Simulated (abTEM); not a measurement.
# Simulated microscope pictures of TiS₂ along [210]

TiS₂ in the trigonal space group P3̄m1; a = 3.414 Å and c = 6.196 Å. Multislice simulation (abTEM) with 300 keV electrons focused to a probe of 25 mrad half-angle, through 24 Å of crystal along [210], with the atoms at rest. The potential is that of free atoms plus the change by bonding from a PBE density from GPAW (a 450 eV cutoff and 6 × 6 × 3 k-points). The annular bright-field detector collects from 12 to 25 mrad. Columns that are equal by symmetry are averaged.

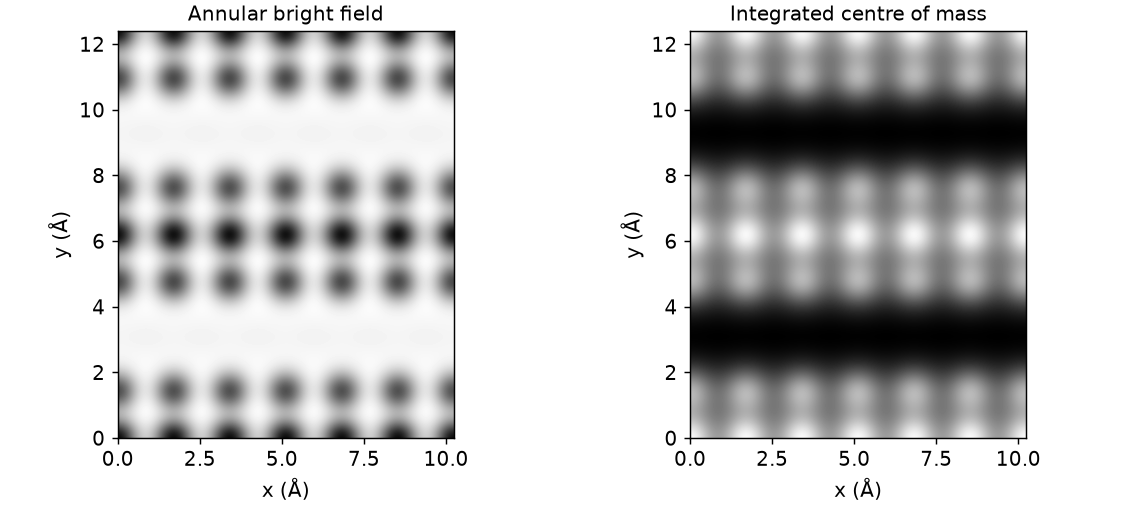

In the annular bright field atoms are dark: the Ti column lies about 7 % under the open gap and S about 5 %. The integrated centre-of-mass signal is built from the deflection of the beam and is bright on the atoms; here the Ti column is the brightest and S the faintest of the columns.

Cost of the run (abTEM, STEM image, TiS2): 48 s of wall time on 1 thread of Arm Neoverse V2, shared host.
